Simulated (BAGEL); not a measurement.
# FCI/6-31G(d) (density fitting with qzvpp-jkfit, spherical functions) run of BH2 (boron dihydride)

Aim: the vertical ionisation energy of BH2 (boron dihydride) at FCI/6-31G* (density fitting with qzvpp-jkfit, spherical functions), from 2 runs. 

Program for the calculation: BAGEL 1.2.2.

1 further run of the same task is left out (set aside as unsound or not needed).

### Step 1. The molecule

BH2: 3 atoms, total charge 0, spin state doublet. As SMILES, `[BH2]`. The shape is that of a GFN2-xTB optimisation.

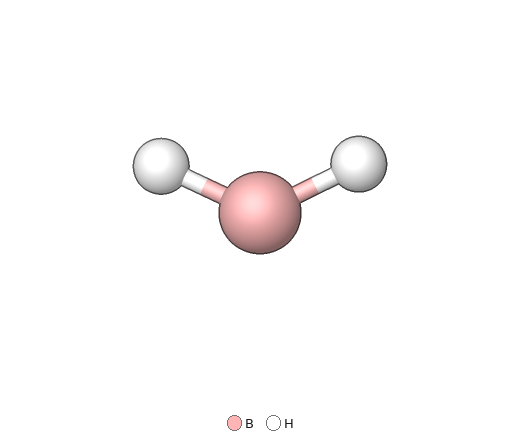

The structure, seen from a chosen angle (boron pink, hydrogen white).

### Step 2. A single-point energy at FCI/6-31G(d) (density fitting with qzvpp-jkfit, spherical functions)

Input file input.json:

```json
{ "bagel" : [

{
  "title" : "molecule",
  "basis" : "6-31gs.json",
  "df_basis" : "qzvpp-jkfit",
  "angstrom" : "true",
  "geometry" : [
    { "atom" : "B", "xyz" : [    0.262840,   -0.166230,    0.128640 ] },
    { "atom" : "H", "xyz" : [    0.280020,    0.985320,    0.260980 ] },
    { "atom" : "H", "xyz" : [   -0.542860,   -0.819090,   -0.389630 ] }
  ]
},
{
  "title" : "hf",
  "charge" : 1
},
{
  "title" : "fci",
  "nstate" : 1,
  "ncore" : 1,
  "nspin" : 1
}

]}
```

The basis set 6-31G* is read from a file made from the Basis Set Exchange's data (not shown).

Started as:

```
$ BAGEL_NUM_THREADS=1 BAGEL input.json > input.out
```

Log:

```text
* using 1 threads per process

  ===============================================================
  ===============================================================

  *** Geometry ***

  { "atom" : "B", "xyz" : [      0.496696,     -0.314129,      0.243094 ] },
  { "atom" : "H", "xyz" : [      0.529161,      1.861985,      0.493181 ] },
  { "atom" : "H", "xyz" : [     -1.025857,     -1.547856,     -0.736294 ] },

  Number of auxiliary basis functions:      111

  Since a DF basis is specified, we compute 2- and 3-index integrals:
    o Being stored without compression. Storage requirement is 0.000 GB

  Number of basis functions:       18
  Number of electrons      :        7

    * METHOD: MOLECULE                             0.02

  *** RHF ***

  === Nuclear Repulsion ===
     4.8182438468

      * DIIS with orbital gradients will be used.

  === RHF iteration (6-31gs.json) ===
      0        -25.39488691          0.02710710           0.00
      1        -25.43216148          0.00656085           0.00
      2        -25.43402373          0.00127615           0.00
      3        -25.43409537          0.00025152           0.00
      4        -25.43409775          0.00002218           0.00
      5        -25.43409778          0.00000116           0.00
      6        -25.43409778          0.00000013           0.00
      7        -25.43409778          0.00000001           0.00
      8        -25.43409778          0.00000000           0.00
    * SCF iteration converged.

    * Permanent dipole moment:
           (   -0.338170,     0.213889,    -0.165511) a.u.

    * METHOD: HF                                   0.02

  ---------------------------
        FCI calculation
  ---------------------------

  Performs exactly the same way as Knowles & Handy 1984 CPL

  o alpha-beta strings
      length:           816
  o size of the space
      determinant space:  92480
      spin-adapted space: 52020

  o single displacement lists (alpha)
      length:         30600
  o single displacement lists (beta)
      length:          4352
 Constructing space of all determinants that can formed by removing 1 electron from 3 alpha and 2 beta electrons.

 Space is made up of 4 determinants.
  o forming links

     guess   0:   closed 11...............    open ..1..............

  === FCI iteration ===

      0  0       -25.71916783     1.45e-03      0.06
      1  0       -25.81022334     5.13e-04      0.06
      2  0       -25.81907737     1.45e-04      0.06
      3  0       -25.81972631     4.46e-05      0.06
      4  0       -25.81979064     1.32e-05      0.06
      5  0       -25.81979577     3.39e-06      0.06
      6  0       -25.81979610     9.10e-07      0.06
      7  0       -25.81979613     2.64e-07      0.06
      8  0       -25.81979613     8.23e-08      0.06
      9  0       -25.81979613     2.46e-08      0.06
     10  0       -25.81979613     7.28e-09      0.06
     11  0       -25.81979613     2.19e-09      0.06
     12  0       -25.81979613     6.44e-10      0.06
     13  0       -25.81979613     1.92e-10      0.06
     14  0 *     -25.81979613     6.15e-11      0.05

     * ci vector, state   0, <S^2> = 0.7500
       22a..............     0.9642199732
       a22..............     0.0788268695
       2aa..b...........     0.0684319241
       2aa...b..........     0.0673935150
       2ba...a..........    -0.0648005421
       .2a2.............     0.0570973942
       2ba..a...........    -0.0504207705

    * METHOD: FCI                                  0.96

  ===============================================================
```

Run time: 1.2 s. Hardware: 1 thread of Intel Xeon 6975P-C (Granite Rapids), shared host; peak memory 0.095 GiB.

### Step 3. The singlet cation, same level

Input file calc.json:

```json
{ "bagel": [

{
  "title": "molecule",
  "basis": "6-31gs.json",
  "df_basis": "qzvpp-jkfit",
  "angstrom": "true",
  "geometry": [
    { "atom": "B", "xyz": [       0.262840,      -0.166230,       0.128640 ] },
    { "atom": "H", "xyz": [       0.280020,       0.985320,       0.260980 ] },
    { "atom": "H", "xyz": [      -0.542860,      -0.819090,      -0.389630 ] }
  ]
},

{
  "title": "hf",
  "charge": 1
},

{
  "title": "fci",
  "nstate": 1,
  "charge": 1,
  "ncore": 1
}

]}
```

The basis set 6-31G* is read from a file made from the Basis Set Exchange's data (not shown).

Started as:

```
$ BAGEL_NUM_THREADS=1 BAGEL calc.json > calc.out
```

Log:

```text
* using 1 threads per process

  ===============================================================
  ===============================================================

  *** Geometry ***

  { "atom" : "B", "xyz" : [      0.496696,     -0.314129,      0.243094 ] },
  { "atom" : "H", "xyz" : [      0.529161,      1.861985,      0.493181 ] },
  { "atom" : "H", "xyz" : [     -1.025857,     -1.547856,     -0.736294 ] },

  Number of auxiliary basis functions:      111

  Since a DF basis is specified, we compute 2- and 3-index integrals:
    o Being stored without compression. Storage requirement is 0.000 GB

  Number of basis functions:       18
  Number of electrons      :        7

    * METHOD: MOLECULE                             0.01

  *** RHF ***

  === Nuclear Repulsion ===
     4.8182438468

      * DIIS with orbital gradients will be used.

  === RHF iteration (6-31gs.json) ===
      0        -25.39488691          0.02710710           0.00
      1        -25.43216148          0.00656085           0.00
      2        -25.43402373          0.00127615           0.00
      3        -25.43409537          0.00025152           0.00
      4        -25.43409775          0.00002218           0.00
      5        -25.43409778          0.00000116           0.00
      6        -25.43409778          0.00000013           0.00
      7        -25.43409778          0.00000001           0.00
      8        -25.43409778          0.00000000           0.00
    * SCF iteration converged.

    * Permanent dipole moment:
           (   -0.338170,     0.213889,    -0.165511) a.u.

    * METHOD: HF                                   0.02

  ---------------------------
        FCI calculation
  ---------------------------

  Performs exactly the same way as Knowles & Handy 1984 CPL

  o alpha-beta strings
      length:           272
  o size of the space
      determinant space:  18496
      spin-adapted space: 6936

  o single displacement lists (alpha)
      length:          4352
  o single displacement lists (beta)
      length:          4352
 Constructing space of all determinants that can formed by removing 1 electron from 2 alpha and 2 beta electrons.

 Space is made up of 4 determinants.
  o forming links

     guess   0:   closed 11...............    open .................

  === FCI iteration ===

      0  0       -25.43409778     2.73e-03      0.01
      1  0       -25.49664128     6.85e-04      0.01
      2  0       -25.49967919     1.97e-04      0.01
      3  0       -25.49997710     6.18e-05      0.01
      4  0       -25.50001013     2.08e-05      0.01
      5  0       -25.50001318     5.72e-06      0.01
      6  0       -25.50001338     1.35e-06      0.01
      7  0       -25.50001339     2.92e-07      0.01
      8  0       -25.50001339     7.09e-08      0.01
      9  0       -25.50001339     1.86e-08      0.01
     10  0       -25.50001339     4.81e-09      0.01
     11  0       -25.50001339     1.26e-09      0.01
     12  0       -25.50001339     3.47e-10      0.01
     13  0 *     -25.50001339     9.84e-11      0.01

     * ci vector, state   0, <S^2> = -0.0000
       22...............    -0.9801535455
       .22..............     0.0627371223
       .2.2.............     0.0608554579

    * METHOD: FCI                                  0.14

  ===============================================================
```

It took 0.3 s on 1 thread of Intel Xeon 6975P-C (Granite Rapids), shared host.

### Step 4. What came out

At FCI/6-31G* (density fitting with qzvpp-jkfit, spherical functions), 1 core orbital frozen:

```
                                          quantity         value
                         doublet BH2: total energy  -25.81980 Eh
                      singlet cation: total energy  -25.50001 Eh
vertical ionisation energy (to the singlet cation)      8.702 eV
```

The vertical ionisation energy comes to 8.70 eV (840 kJ/mol). Only the singlet of the ionised species was computed; a triplet could lie lower.
